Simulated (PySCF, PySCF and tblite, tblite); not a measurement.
# C4H6F2: telling isomers apart by computed NMR, part 4 of 4

PySCF and tblite. Atoms count from 0. Earlier steps stand in the parts before.

### Step 16. Shieldings, isomer B, conformer 1: mPW1PW91/pcSseg-1 in water

What the job is given:

```
{"job": {"xc": "mPW1PW91", "basis": "pcSseg-1", "solvent": "water", "grid": 3, "kind": "nmr", "pop": false}, "charge": 0, "multiplicity": 1}
C     -1.398574     0.223687    -0.438991
C     -0.417918    -0.657141     0.324786
F     -1.022566    -1.049776     1.495312
C      0.852478     0.063955     0.680525
C      1.780513     0.385475    -0.199958
F      1.639086     0.066753    -1.491174
H     -1.615794     1.124648     0.133269
H     -0.967263     0.502652    -1.398750
H     -2.324470    -0.324737    -0.605412
H     -0.208072    -1.579024    -0.237024
H      0.974836     0.332654     1.721473
H      2.708941     0.910166    -0.010083
```

What it wrote:

```text
coarse grid: 10240 points
cycle   1  E = -355.4629327109  dE =  6.622e-01  |g| = 6.234e-01  |ddm| = 2.900e+00
cycle   2  E = -355.4287943611  dE =  3.414e-02  |g| = 8.026e-01  |ddm| = 8.986e-01
cycle   3  E = -355.5280275505  dE = -9.923e-02  |g| = 6.224e-02  |ddm| = 5.478e-01
cycle   4  E = -355.5286893863  dE = -6.618e-04  |g| = 2.457e-02  |ddm| = 5.696e-02
cycle   5  E = -355.5288186372  dE = -1.293e-04  |g| = 5.056e-03  |ddm| = 2.010e-02
cycle   6  E = -355.5288229601  dE = -4.323e-06  |g| = 2.369e-03  |ddm| = 4.944e-03
final grid: 143848 points
cycle   7  E = -355.5780103509  dE = -3.132e-05  |g| = 7.331e-03  |ddm| = 2.197e-02
cycle   8  E = -355.5779975537  dE =  1.280e-05  |g| = 1.108e-02  |ddm| = 1.349e-02
cycle   9  E = -355.5780217439  dE = -2.419e-05  |g| = 8.300e-04  |ddm| = 7.996e-03
cycle  10  E = -355.5780218916  dE = -1.477e-07  |g| = 1.927e-04  |ddm| = 6.973e-04
cycle  11  E = -355.5780218991  dE = -7.527e-09  |g| = 7.860e-05  |ddm| = 1.703e-04
cycle  12  E = -355.5780219003  dE = -1.172e-09  |g| = 1.620e-05  |ddm| = 5.979e-05
cycle  13  E = -355.5780219003  dE = -4.900e-11  |g| = 4.010e-06  |ddm| = 1.422e-05
converged SCF energy = -355.5780219003

GIAO shielding tensors (ppm)
atom      isotropic    diamagn.    paramagn.     s11        s22        s33       span
  0 C      161.521     248.951     -87.430    141.813    159.453    183.298     41.485
  1 C       96.676     242.608    -145.932     60.826     79.596    149.606     88.780
  2 F      390.126     474.310     -84.184    352.927    403.970    413.481     60.553
  3 C       61.700     258.623    -196.923    -42.330     94.251    133.179    175.509
  4 C       29.001     246.585    -217.585    -62.566     67.909     81.659    144.225
  5 F      301.228     476.143    -174.915    205.497    264.502    433.684    228.188
  6 H       30.147      29.959       0.188     27.257     28.475     34.709      7.452
  7 H       30.158      30.270      -0.112     25.737     29.484     35.252      9.514
  8 H       29.983      28.943       1.040     26.316     27.423     36.210      9.894
  9 H       25.740      29.599      -3.859     22.917     25.780     28.524      5.607
 10 H       25.895      31.139      -5.244     24.179     25.320     28.187      4.008
 11 H       24.744      27.849      -3.106     21.876     25.417     26.938      5.061
```

Run time: 12 s. Hardware: 1 thread of Arm Neoverse V1, shared host.

In short: HOMO -7.49 eV, LUMO 0.30 eV; dipole 1.57 D.

### Step 17. Single-point energy, isomer B, conformer 1: BLYP/6-311G** in water

The job, as its differences from that of step 16:

```diff
@@ -1,2 +1,2 @@
-{"job": {"xc": "mPW1PW91", "basis": "pcSseg-1", "solvent": "water", "grid": 3, "kind": "nmr", "pop": false}, "charge": 0, "multiplicity": 1}
+{"job": {"xc": "BLYP", "basis": "6-311G**", "solvent": "water", "kind": "sp"}, "charge": 0, "multiplicity": 1}
 C     -1.398574     0.223687    -0.438991
```

What it wrote:

```text
coarse grid: 10240 points
cycle   1  E = -355.5817319306  dE =  5.650e-01  |g| = 7.682e-01  |ddm| = 2.688e+00
cycle   2  E = -355.4222102781  dE =  1.595e-01  |g| = 1.237e+00  |ddm| = 1.714e+00
cycle   3  E = -355.6816423754  dE = -2.594e-01  |g| = 1.513e-01  |ddm| = 1.139e+00
cycle   4  E = -355.6861154616  dE = -4.473e-03  |g| = 5.770e-02  |ddm| = 1.384e-01
cycle   5  E = -355.6868002877  dE = -6.848e-04  |g| = 2.155e-02  |ddm| = 4.651e-02
cycle   6  E = -355.6868948052  dE = -9.452e-05  |g| = 8.140e-03  |ddm| = 2.042e-02
cycle   7  E = -355.6869096604  dE = -1.486e-05  |g| = 1.960e-03  |ddm| = 6.904e-03
cycle   8  E = -355.6869104471  dE = -7.867e-07  |g| = 2.003e-04  |ddm| = 1.595e-03
final grid: 100272 points
cycle   9  E = -355.6971602766  dE = -3.280e-05  |g| = 1.164e-02  |ddm| = 2.937e-02
cycle  10  E = -355.6970972008  dE =  6.308e-05  |g| = 2.204e-02  |ddm| = 2.228e-02
cycle  11  E = -355.6971850913  dE = -8.789e-05  |g| = 2.617e-03  |ddm| = 1.682e-02
cycle  12  E = -355.6971864156  dE = -1.324e-06  |g| = 6.906e-04  |ddm| = 2.401e-03
cycle  13  E = -355.6971865034  dE = -8.785e-08  |g| = 3.114e-04  |ddm| = 6.557e-04
cycle  14  E = -355.6971865274  dE = -2.404e-08  |g| = 4.043e-05  |ddm| = 2.369e-04
cycle  15  E = -355.6971865277  dE = -2.935e-10  |g| = 1.757e-05  |ddm| = 3.826e-05
converged SCF energy = -355.6971865277
```

Wall time 5.7 s (1 thread of Arm Neoverse V1, shared host).

Key values: HOMO -5.91 eV, LUMO -0.45 eV; dipole 1.45 D.

### Step 18. Boltzmann average, isomer B: properties at mPW1PW91/pcSseg-1 in water

What the job is given:

```
{"job": {"study": "conf", "smiles": "C[C@H](F)/C=C\\F", "search": {"seed": 4616, "n_embed": 60, "ff_keep": 14, "window": 2.5, "nmax": 6, "temps": [250, 298.15, 350], "t_ref": 298.15, "order": 0.002}, "level": {"nmr": {"xc": "mPW1PW91", "basis": "pcSseg-1", "solvent": "water", "grid": 3}, "sp": {"xc": "BLYP", "basis": "6-311G**", "solvent": "water"}, "alter": {"geometry": "GFN1-xTB"}, "change": "mPW1PW91/pcSseg-1; solvent water; energies BLYP/6-311G**; grid level 3; GFN1-xTB geometries"}, "kind": "conf"}, "charge": 0, "multiplicity": 1}
C     -1.398574     0.223687    -0.438991
C     -0.417918    -0.657141     0.324786
F     -1.022566    -1.049776     1.495312
C      0.852478     0.063955     0.680525
C      1.780513     0.385475    -0.199958
F      1.639086     0.066753    -1.491174
H     -1.615794     1.124648     0.133269
H     -0.967263     0.502652    -1.398750
H     -2.324470    -0.324737    -0.605412
H     -0.208072    -1.579024    -0.237024
H      0.974836     0.332654     1.721473
H      2.708941     0.910166    -0.010083
```

What it wrote:

```text
conformer  sym    E(xTB)   E(DFT)   G(298.15 K)  weight  dipole/D
    1     C1      0.000    0.000    0.000   1.0000    1.450

mean shielding (ppm) by class
class atoms           250 K   298.15 K      350 K
  0 C  0            161.521    161.521    161.521
  1 C  1             96.676     96.676     96.676
  2 F  2            390.126    390.126    390.126
  3 C  3               61.7       61.7       61.7
  4 C  4             29.001     29.001     29.001
  5 F  5            301.228    301.228    301.228
  6 H  6,7,8         30.096     30.096     30.096
  7 H  9              25.74      25.74      25.74
  8 H  10            25.895     25.895     25.895
  9 H  11            24.744     24.744     24.744
```

Wall time 18 s (1 thread of Arm Neoverse V1, shared host). This counts the runs that the step sums up.

Against the first level, at 298 K (shieldings, ppm; largest changes first):

| atoms | PBE0/pcSseg-1 | mPW1PW91/pcSseg-1 in water | change |
| --- | --- | --- | --- |
| F2 | 381.7 | 390.1 | +8.4 |
| F5 | 296.7 | 301.2 | +4.5 |
| C1 | 99.5 | 96.7 | -2.8 |
| C3 | 63.8 | 61.7 | -2.1 |
| C4 | 30.4 | 29.0 | -1.4 |
| H10 | 26.23 | 25.89 | -0.34 |
| H11 | 25.05 | 24.74 | -0.31 |
| C0 | 161.3 | 161.5 | +0.2 |
| H6, H7, H8 | 30.25 | 30.10 | -0.16 |
| H9 | 25.83 | 25.74 | -0.09 |

Weights: from PBE0/pcSseg-1 energies 1: 100 %; from BLYP/6-311G** in water energies 1: 100 % (with a dispersion term where the level has one and the same thermal terms, so they don't follow from the SCF energies alone). Times: 27 s and 18 s.

### Step 19. The test of assignment

What the job is given:

```
{"job": {"study": "set", "relation": "E/Z isomers", "members": [{"smiles": "[CH3:1][C@H:2]([F:3])/[CH:4]=[CH:5]/[F:6]"}, {"smiles": "[CH3:1][C@H:2]([F:3])/[CH:4]=[CH:5]\\[F:6]"}], "charge": 0, "search": {"seed": 4616, "n_embed": 60, "ff_keep": 14, "window": 2.5, "nmax": 6, "temps": [250, 298.15, 350], "t_ref": 298.15, "order": 0.002}, "level": {"nmr": {"xc": "PBE0", "basis": "pcSseg-1"}, "j": {"xc": "B3LYP", "basis": {"default": "6-31G*", "H": "pcJ-1", "F": "pcJ-1"}, "nuclei": ["H", "F", "P", "Si", "B"]}}, "dp4": {"C": [1.5, 10], "H": [0.15, 10]}, "second_levels": [{"nmr": {"xc": "LC-wPBE", "basis": "pcSseg-1", "grid": 1, "scf": {"damp": 0.3}}, "wide": true, "alter": {"geometry": "GFN1-xTB"}, "change": "LC-wPBE/pcSseg-1; grid level 1; damp 0.3; GFN1-xTB geometries"}, {"nmr": {"xc": "mPW1PW91", "basis": "pcSseg-1", "solvent": "water", "grid": 3}, "wide": true, "sp": {"xc": "BLYP", "basis": "6-311G**", "solvent": "water"}, "alter": {"geometry": "GFN1-xTB"}, "change": "mPW1PW91/pcSseg-1; solvent water; energies BLYP/6-311G**; grid level 3; GFN1-xTB geometries"}], "kind": "set"}, "charge": 0, "multiplicity": 1}
C     -1.521336     0.241839     0.540194
C     -0.494702    -0.488607    -0.319606
F     -0.168227    -1.682797     0.295535
C      0.737209     0.334567    -0.533627
C      1.927321    -0.006186    -0.079382
F      3.003288     0.767582    -0.281952
H     -1.079668     0.502054     1.498933
H     -2.380752    -0.401228     0.712106
H     -1.847007     1.147579     0.037799
H     -0.934493    -0.766379    -1.288761
H      0.597456     1.254130    -1.080714
H      2.162108    -0.903238     0.473448
```

What it wrote:

```text
isomer  G rel   conformers  SMILES
A     0.000      3   C[C@H](F)/C=C/F
B     0.313      1   C[C@H](F)/C=C\F

signals of isomer B at the second level: probabilities [2e-05, 0.99998]

signals of isomer B at the second level: probabilities [3e-05, 0.99997]
```

The 2 candidates (E/Z isomers), with energies and dipoles from their ensembles above, at 298 K; shieldings at PBE0/pcSseg-1:

| isomer | SMILES | conformers | ΔE | ΔG | μ rms (D) |
| --- | --- | --- | --- | --- | --- |
| A | C[C@H](F)/C=C/F | 3 | 0.00 | 0.00 | 1.95 |
| B | C[C@H](F)/C=C\F | 1 | 0.00 | 0.31 | 1.55 |

Energies in kcal/mol.

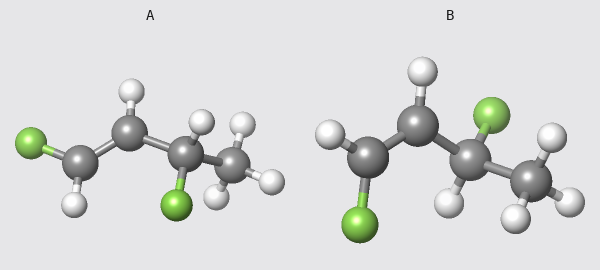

The leading conformer of each candidate.

The signals of isomer B, computed at a second level (LC-wPBE/pcSseg-1 on GFN1-xTB geometries), stand in for a spectrum. The test takes 4 C values, 4 H values (hydrogens on carbon alone). Each candidate's shieldings are matched to them by assigned atoms (like hydrogens of one group may swap) by a straight-line fit, or by a shift alone where signals are few or close (slope 1; a small slope inflates the errors), and the errors are weighed by Student-t tails (C: width 1.5 ppm, H: width 0.15 ppm).

| candidate | C slope | C mean error | C largest | H slope | H mean error | H largest | P(C) | P(H) | P(all) |
| --- | --- | --- | --- | --- | --- | --- | --- | --- | --- |
| A | 0.97 | 3.2 | 6.1 | 1.05 | 0.18 | 0.33 | 0.0 | 6.8 | 0.0 |
| B | 0.96 | 1.2 | 2.1 | 1.02 | 0.12 | 0.23 | 100.0 | 93.2 | 100.0 |

Errors in ppm, probabilities in per cent.

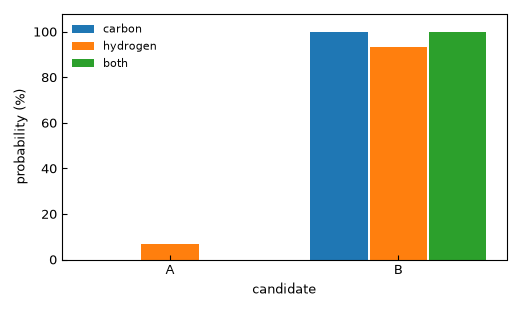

Probabilities for the signals of isomer B.

The signals of isomer B, computed at a second level (mPW1PW91/pcSseg-1 in water on GFN1-xTB geometries), stand in for a spectrum. The test takes 4 C values, 4 H values (hydrogens on carbon alone). Each candidate's shieldings are matched to them by assigned atoms (like hydrogens of one group may swap) by a straight-line fit, or by a shift alone where signals are few or close (slope 1; a small slope inflates the errors), and the errors are weighed by Student-t tails (C: width 1.5 ppm, H: width 0.15 ppm).

| candidate | C slope | C mean error | C largest | H slope | H mean error | H largest | P(C) | P(H) | P(all) |
| --- | --- | --- | --- | --- | --- | --- | --- | --- | --- |
| A | 1.00 | 2.1 | 4.2 | 1.01 | 0.21 | 0.42 | 0.6 | 0.6 | 0.0 |
| B | 0.99 | 0.8 | 1.4 | 0.98 | 0.08 | 0.16 | 99.4 | 99.4 | 100.0 |

Errors in ppm, probabilities in per cent.

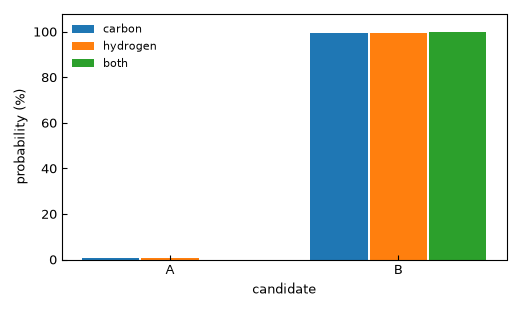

Probabilities for the signals of isomer B.

### Step 20. Outcome

This closing draws on all 4 parts.

| quantity | value |
| --- | --- |
| conformers, isomer A | 3; the first in weight is no. 1 (C1), 60 % at 298 K |
| root-mean-square dipole, isomer A | 1.95 D |
| averaged 13C shifts, isomer A (PBE0/pcSseg-1) | 160.3, 120.3, 89.7, 25.6 ppm |
| averaged 1H shifts, isomer A (PBE0/pcSseg-1) | 7.06, 5.67, 5.34, 1.45 ppm |
| averaged 19F shifts, isomer A (PBE0/pcSseg-1) | -126.5, -210.2 ppm |
| conformers, isomer B | 1; the first in weight is no. 1 (C1), 100 % at 298 K |
| root-mean-square dipole, isomer B | 1.55 D |
| averaged 13C shifts, isomer B (PBE0/pcSseg-1) | 156.5, 123.1, 87.4, 25.6 ppm |
| averaged 1H shifts, isomer B (PBE0/pcSseg-1) | 6.66, 5.89, 5.49, 1.47 ppm |
| averaged 19F shifts, isomer B (PBE0/pcSseg-1) | -125.8, -210.8 ppm |
| lowest in free energy | A, B, within 0.5 kcal/mol of one another |
| signals of B (LC-wPBE/pcSseg-1 on GFN1-xTB geometries) | best fit B, 100 % |
| signals of B (mPW1PW91/pcSseg-1 in water on GFN1-xTB geometries) | best fit B, 100 % |

Conformer 1 leads for isomer A with 60 % at 298 K, and its share goes from 63 % at 250 K to 57 % at 350 K. Among conformers of isomer A over 5 %, H9 differs by 0.47 ppm, while the average moves by 0.02 ppm from 250 to 350 K. Among vicinal couplings, F2–H10 differs most between the conformers listed (24.3 for no. 1, 9.4 for no. 2, 14.3 for no. 3; average 18.5 Hz). The search found one conformer for isomer B in the window, so the averages are its own values. Between PBE0/pcSseg-1 and LC-wPBE/pcSseg-1, F5 of isomer B changes most, by 14.4 ppm of raw shielding (the geometries differ too). Between PBE0/pcSseg-1 and mPW1PW91/pcSseg-1 in water, F2 of isomer B changes most, by 8.4 ppm of raw shielding (the geometries differ too). The test names the right isomer, B, with 100 %. The stand-in spectrum is computed, so it shares conformers and some errors with the candidates; a measured one would test harder.
